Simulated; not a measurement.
## Run report: Rb₂MgS₂, geometry relaxation (part 1 of 2)

The run: geometry relaxation of Rb₂MgS₂ (I4/mmm, 5 atoms in the cell). Method and program: DFT, r2SCAN+rVV10, plane waves, PAW, no spin polarisation.

The structure was built on a prototype by a generator; it need not be a known phase. The geometry comes from this level: PBEsol.

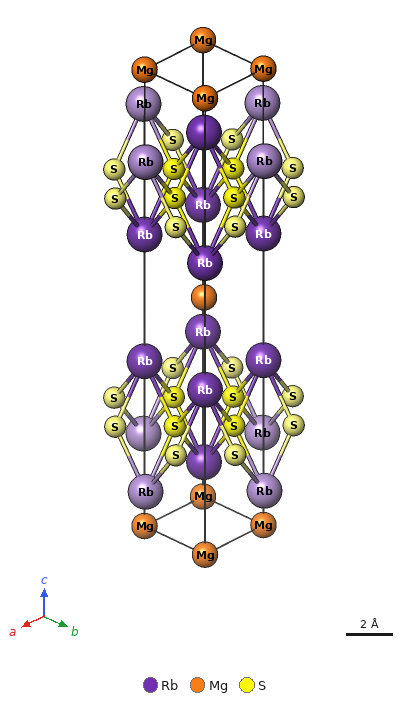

*The input geometry (ball-and-stick view of the cell 2 times as large as that of the calculation, set on its symmetry axes, seen at an oblique angle; neighbours outside the cell are drawn fainter). An atom can appear more than once, as a periodic image.*

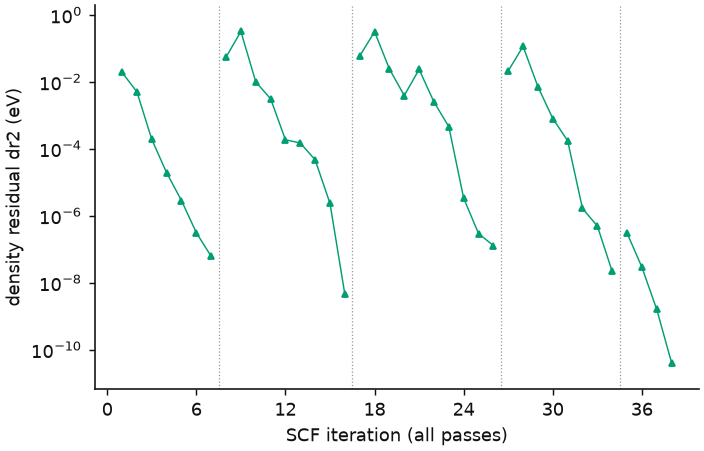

*Convergence of the self-consistent field: density residual dr2 against the SCF iteration. The dotted lines part the SCF passes of the relaxation: geometry steps, rejected trials and re-solves on a re-selected basis.*

The 5 passes take 4 to 10 iterations each, 38 in all.

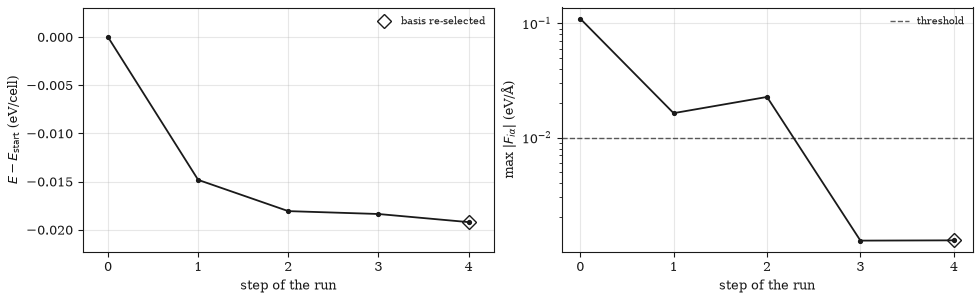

*Progress of the relaxation, step by step (the first geometry is step 0 here and step 1 in the log).*

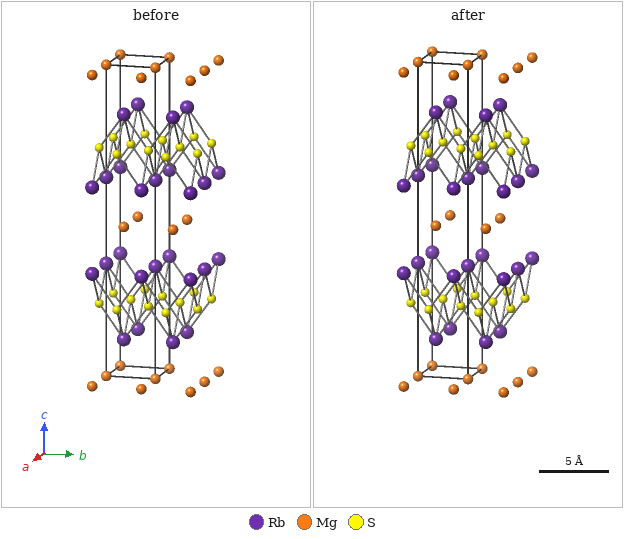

*Before (left) and after (right) the relaxation, at one scale (ball-and-stick view of the cell 2 times as large as that of the calculation, set on its symmetry axes, repeated 2 × 2 × 1, seen slightly off an axis).*

The energy falls by 18.4 meV per cell of the calculation in 3 geometry steps. Largest force component: 0.11 eV/Å at the start, 0.0013 eV/Å at the end. Pressure: 0.99 GPa at the start and 0.01 GPa at the end. The largest moves relative to the cell, 0.011 Å, are those of Rb1 and Rb2. S and Mg stay in place. The drawn cell changes as follows: a = b 3.730 → 3.789 Å (+1.6 %), c 23.200 → 23.419 Å (+0.9 %); the volume changes by +4.2 %. Distances before and after: Rb1–S4 3.183 → 3.211 Å. The space group stays I4/mmm (No. 139). A last SCF at the same geometry on a re-selected plane-wave basis shifts the energy by −0.8 meV per cell of the calculation. (Atoms are counted from 1 in the order of the input.)

The input and output of the run follow.

The input:
```yaml
crystal:
  lattice:
    - [-1.8649696149, 1.8649696149, 11.6000124115]
    - [1.8649696149, -1.8649696149, 11.6000124115]
    - [1.8649696149, 1.8649696149, -11.6000124115]
  atoms:
    - { symbol: Rb, position: [0.3611774866, 0.3611774866, 0.0] }
    - { symbol: Rb, position: [0.6388225134, 0.6388225134, 0.0] }
    - { symbol: Mg, position: [0.0, 0.0, 0.0] }
    - { symbol: S, position: [0.25, 0.75, 0.5] }
    - { symbol: S, position: [0.75, 0.25, 0.5] }
kpoints:
  mp_grid: { grid: [8, 8, 8] }
hamiltonian:
  xc: r2scan
  dispersion: rvv10
scf:
  occupations: { method: fermi_dirac, width: 0.03 }
relax:
  f_tol: 0.01
  cell: {}
  max_steps: 120
```

Launched with:
```bash
dft run input.yaml --threads 2 --pin off --max-ram 2211MiB --backend cpu --events-out ev --progress --plain --runs-dir out
```

Output:
```
basis.fft_grid_basis auto: the FFT boxes are laid along the combinations [[1, 0, 1], [0, 1, 1], [0, 0, 1]] of the cell's own vectors, 3.730, 3.730 and 11.896 Å long. The dense box has 32×32×100 points. Along the cell's own vectors, as sized, it would have 100×100×100, 9.77 times as many. Of the 16 symmetry operations that the crystal satisfies within crystal.symmetry.tolerance (time reversal apart; of a slab, those that keep its plane) the dense box along the cell's own vectors carries 16, and the one as laid loses 12 of those. basis.fft_grid_basis: typed keeps the cell's own vectors: state it where this run's energies or levels are differenced outside the engine with another run's, or held beside a run that keeps those vectors.
Engine: dft, x86_64-unknown-linux-gnu
Pseudopotentials: kind: paw
Pseudopotential: Rb, paw, valence charge 9, recommended cutoff 500 eV (meta_gga), Rb.paw
Pseudopotential: Mg, paw, valence charge 10, recommended cutoff 500 eV (meta_gga), Mg.paw
Pseudopotential: S, paw, valence charge 6, recommended cutoff 500 eV (meta_gga), S.paw
Functional definition: r2SCAN+rVV10
  parameter k0 = 0.174
  parameter k1 = 0.065
  parameter a1 = 4.9479
  exchange = r2scan_x(k0 = k0, k1 = k1, a1 = a1)
  correlation = r2scan_c + rvv10(11.95, 0.0093)
Crystal: 5 atoms, lattice volume = 161.385 Å³
Basis set: ecut = 500 eV, 4063 PW (Γ), FFT grids on a1+a3, a2+a3, a3, exchange–correlation on 128×128×400 points (64 copies of the dense FFT grid, shifted against one another)
Bands: 25, of which v1, the nominal top of the filled ones, is band 20 counted from 1 (19 counted from 0)
Symmetry: 16 space group operations
Space group: I4/mmm (ITA 139), of the structure as read, at distance tolerance 5.4e-5 Å
k-points: 59 of 512
Non-local potential: Rb, projectors of the file, l = 0: 3, l = 1: 2, l = 2: 2
Non-local potential: Mg, projectors of the file, l = 0: 3, l = 1: 2, l = 2: 1
Non-local potential: S, projectors of the file, l = 0: 2, l = 1: 2, l = 2: 2
PAW form: soft (Blöchl's): semilocal exchange-correlation on the pseudo side does not see the compensation charge
rVV10 density: all electrons in the spheres
PAW frozen core: Rb, regenerated for the run's functional (the file was generated under x = pbe(κ = 0.804, μ = 0.2195149727645171), c = pbe(β = 0.06672455060314922))
PAW frozen core: Mg, regenerated for the run's functional (the file was generated under x = pbe(κ = 0.804, μ = 0.2195149727645171), c = pbe(β = 0.06672455060314922))
PAW frozen core: S, regenerated for the run's functional (the file was generated under x = pbe(κ = 0.804, μ = 0.2195149727645171), c = pbe(β = 0.06672455060314922))
PAW one-centre angular grid: Rb, 302 points (default); XC on 160 Gauss nodes
PAW one-centre angular grid: Mg, 302 points (default); XC on 224 Gauss nodes
PAW one-centre angular grid: S, 302 points (default); XC on 160 Gauss nodes
Initial density: superposition of atomic densities (neutral atoms: chi_scale 0, normalization atom), corrected by the library's trained network
Initial wavefunctions: pseudopotential atomic-orbital guess
Functional: x = r2scan, c = r2scan + rvv10(b = 11.95, C = 0.0093); τ floored in thin density (d = 2e-4 eV/Å³)
SCF iter   1: F=—  HF=-10290.153112 eV  |F-HF|=—  |Δ(HF+E_count)|=         —  Δρ=4.47e-3  dr2=1.91e-2  dr2_τ=9.02e-3  ethr=1.77e-3  ⟨swp⟩=7.7  Hψ=7555  notcnv=0
preconditioner: auto → LDOS  [metal: Δε(μ)=0.029 eV  Ē_g=10.526 eV  σ=0.030 eV  W_gap=0.23  n_scr=30 (ndim 8)  ℏωp=15.4 eV  f_vac=0.017  D(μ)=2.95/eV (n_scr^D=14)  β→1.0]
SCF iter   2: F=—  HF=-10290.199464 eV  |F-HF|=—  |Δ(HF+E_count)|=   4.64e-2  Δρ=1.57e-3  dr2=5.00e-3  dr2_τ=2.77e-4  ethr=4.78e-5  ⟨swp⟩=2.9  Hψ=3591  notcnv=0  defer=30
SCF iter   3: F=—  HF=-10290.198299 eV  |F-HF|=—  |Δ(HF+E_count)|=   1.17e-3  Δρ=3.11e-4  dr2=1.90e-4  dr2_τ=7.85e-6  ethr=1.25e-5  ⟨swp⟩=2.1  Hψ=2876  notcnv=0  defer=30
SCF iter   4: F=—  HF=-10290.198420 eV  |F-HF|=—  |Δ(HF+E_count)|=   1.21e-4  Δρ=7.74e-5  dr2=1.92e-5  dr2_τ=7.49e-7  ethr=4.76e-7  ⟨swp⟩=2.1  Hψ=2603  notcnv=0  defer=30
SCF iter   5: F=—  HF=-10290.198540 eV  |F-HF|=—  |Δ(HF+E_count)|=   1.20e-4  Δρ=3.05e-5  dr2=2.83e-6  dr2_τ=8.66e-8  ethr=4.80e-8  ⟨swp⟩=2.0  Hψ=2474  notcnv=0  defer=30
SCF iter   6: F=—  HF=-10290.198542 eV  |F-HF|=—  |Δ(HF+E_count)|=   2.36e-6  Δρ=1.16e-5  dr2=3.11e-7  dr2_τ=2.50e-8  ethr=7.08e-9  ⟨swp⟩=2.0  Hψ=2173  notcnv=0  defer=30
SCF iter   7: F=-10290.198542 eV  HF=-10290.198542 eV  |F-HF|=1.11e-8  |Δ(HF+E_count)|=   2.93e-8  Δρ=3.42e-6  dr2=6.09e-8  dr2_τ=8.73e-10  ethr=2.50e-10  ⟨swp⟩=5.0  Hψ=5960  notcnv=0
SCF 1 converged in 7 iterations: F = -10290.198542 eV  dr2 = 6.09e-8
  greatest PAW one-centre occupation: 1.000 electrons in one spin orbital (limit 2), on the Mg atom at site 2 (counted from 0), in its partial waves of l = 0
relax step   1: F+E_penalty+E_count = -10290.19854193 eV  Δ(F+E_penalty+E_count) = +0.000e0 eV  max|allowed force component| = 1.100e-1 eV/Å  Δτ_max = 0.0000 Å  P = +0.987 GPa  Ω = 161.385 Å³  (7 SCF iters, dr2 threshold 1.00e-7 eV, accepted)
Crystal: 5 atoms, lattice volume = 164.778 Å³
Basis set: ecut = 500 eV, 4215 PW (Γ), FFT grids on a1+a3, a2+a3, a3, exchange–correlation on 128×128×400 points (64 copies of the dense FFT grid, shifted against one another)
rVV10 density: all electrons in the spheres
Initial density: handed on by an earlier stage of this run
Initial wavefunctions: those handed on with the density
iter 1 solved again at ethr=1.36e-4 eV; its pass at ethr=3.10e-3 eV (dr2=5.42e-2 eV) is discarded
SCF iter   1: F=—  HF=-10290.203360 eV  |F-HF|=—  |Δ(HF+E_count)|=         —  Δρ=1.45e-3  dr2=5.47e-2  dr2_τ=7.73e-3  ethr=1.36e-4  ⟨swp⟩=1.7  Hψ=8412  notcnv=0
preconditioner: auto → LDOS  [metal: Δε(μ)=0.022 eV  Ē_g=10.475 eV  σ=0.030 eV  W_gap=0.18  n_scr=30 (ndim 8)  ℏωp=15.2 eV  f_vac=0.015  D(μ)=2.24/eV (n_scr^D=4)  β→1.0]
SCF iter   2: F=—  HF=-10290.247659 eV  |F-HF|=—  |Δ(HF+E_count)|=   4.43e-2  Δρ=4.23e-3  dr2=3.20e-1  dr2_τ=2.46e-3  ethr=1.36e-4  ⟨swp⟩=3.3  Hψ=2675  notcnv=0  recentre
SCF iter   3: F=—  HF=-10290.213887 eV  |F-HF|=—  |Δ(HF+E_count)|=   3.38e-2  Δρ=6.45e-4  dr2=1.00e-2  dr2_τ=4.27e-5  ethr=1.36e-4  ⟨swp⟩=3.0  Hψ=2678  notcnv=0  defer=22
SCF iter   4: F=—  HF=-10290.213407 eV  |F-HF|=—  |Δ(HF+E_count)|=   4.81e-4  Δρ=4.28e-4  dr2=3.11e-3  dr2_τ=1.49e-5  ethr=2.50e-5  ⟨swp⟩=1.0  Hψ=1469  notcnv=0  defer=22
SCF iter   5: F=—  HF=-10290.213253 eV  |F-HF|=—  |Δ(HF+E_count)|=   1.54e-4  Δρ=9.68e-5  dr2=1.86e-4  dr2_τ=3.54e-6  ethr=7.77e-6  ⟨swp⟩=1.0  Hψ=1453  notcnv=0  defer=22
SCF iter   6: F=—  HF=-10290.213361 eV  |F-HF|=—  |Δ(HF+E_count)|=   1.08e-4  Δρ=8.02e-5  dr2=1.49e-4  dr2_τ=2.25e-7  ethr=4.64e-7  ⟨swp⟩=1.0  Hψ=1457  notcnv=0  defer=22
SCF iter   7: F=—  HF=-10290.213355 eV  |F-HF|=—  |Δ(HF+E_count)|=   6.17e-6  Δρ=4.86e-5  dr2=4.66e-5  dr2_τ=1.45e-7  ethr=3.73e-7  ⟨swp⟩=1.0  Hψ=1453  notcnv=0  defer=22
SCF iter   8: F=—  HF=-10290.213352 eV  |F-HF|=—  |Δ(HF+E_count)|=   2.55e-6  Δρ=1.08e-5  dr2=2.33e-6  dr2_τ=4.32e-9  ethr=1.16e-7  ⟨swp⟩=1.0  Hψ=1455  notcnv=0  defer=22
SCF iter   9: F=-10290.213352 eV  HF=-10290.213352 eV  |F-HF|=7.35e-10  |Δ(HF+E_count)|=   1.74e-7  Δρ=1.34e-6  dr2=4.47e-9  dr2_τ=2.63e-10  ethr=1.25e-9  ⟨swp⟩=3.1  Hψ=5357  notcnv=0
SCF 2 converged in 9 iterations: F = -10290.213352 eV  dr2 = 4.47e-9
relax step   2: F+E_penalty+E_count = -10290.21335219 eV  Δ(F+E_penalty+E_count) = -1.481e-2 eV  max|allowed force component| = 1.636e-2 eV/Å  Δτ_max = 0.0138 Å  P = +0.321 GPa  Ω = 164.778 Å³  energy of the carried Pulay correction = -4.161e-4 eV  (9 SCF iters, dr2 threshold 5.00e-7 eV, accepted)
Crystal: 5 atoms, lattice volume = 167.298 Å³
Basis set: ecut = 500 eV, 4231 PW (Γ), FFT grids on a1+a3, a2+a3, a3, exchange–correlation on 128×128×400 points (64 copies of the dense FFT grid, shifted against one another)
rVV10 density: all electrons in the spheres
iter 1 solved again at ethr=1.49e-4 eV; its pass at ethr=3.10e-3 eV (dr2=5.96e-2 eV) is discarded
```

Cost: the r2SCAN+rVV10 relaxation behind this (5 atoms in its input) needed 3.4 min (wall time) on 2 threads of Intel Xeon at 2.5 GHz (Skylake/Cascade Lake), with a peak memory of 1.1 GiB. The host was shared, and the program was a development build.
